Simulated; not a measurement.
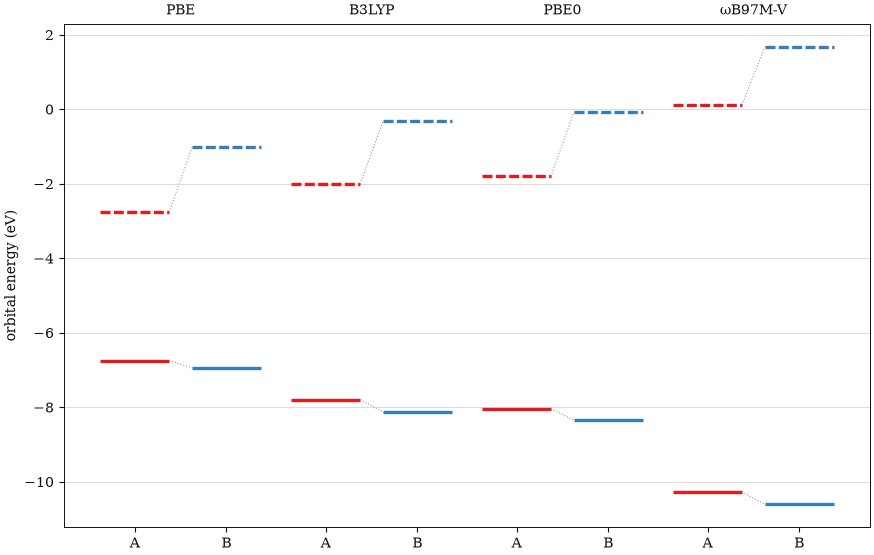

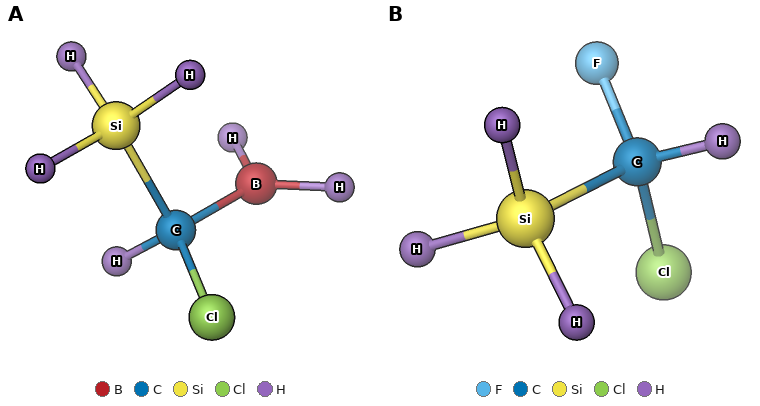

One change: A, CH₆BClSi (SMILES B[C@H]([SiH3])Cl), becomes B, CH₄ClFSi (SMILES F[C@@H]([SiH3])Cl). BH₂ on C is replaced by F. HOMO (solid) and LUMO (dashed) computed in def2-TZVPP at PBE0-D4/def2-TZVP geometries, both minima by their frequencies, gas phase. Empty levels above zero depend strongly on the basis.

What does the change do to HOMO and LUMO?

Answer. PBE: the HOMO falls by 0.20 eV, the LUMO rises by 1.75 eV, and the separation goes from 3.98 to 5.93 eV. B3LYP: the HOMO falls by 0.32 eV, the LUMO rises by 1.69 eV, and the separation goes from 5.79 to 7.81 eV. PBE0: the HOMO falls by 0.30 eV, the LUMO rises by 1.73 eV, and the separation goes from 6.24 to 8.27 eV. ωB97M-V: the HOMO falls by 0.33 eV, the LUMO rises by 1.55 eV, and the separation goes from 10.39 to 12.27 eV.

Do the functionals agree on the effect?

Answer. They agree on the direction for both levels; the HOMO shift lies between −0.33 and −0.20 eV and the LUMO shift between 1.55 and 1.75 eV, while the separations themselves differ by up to 6.4 eV between functionals.
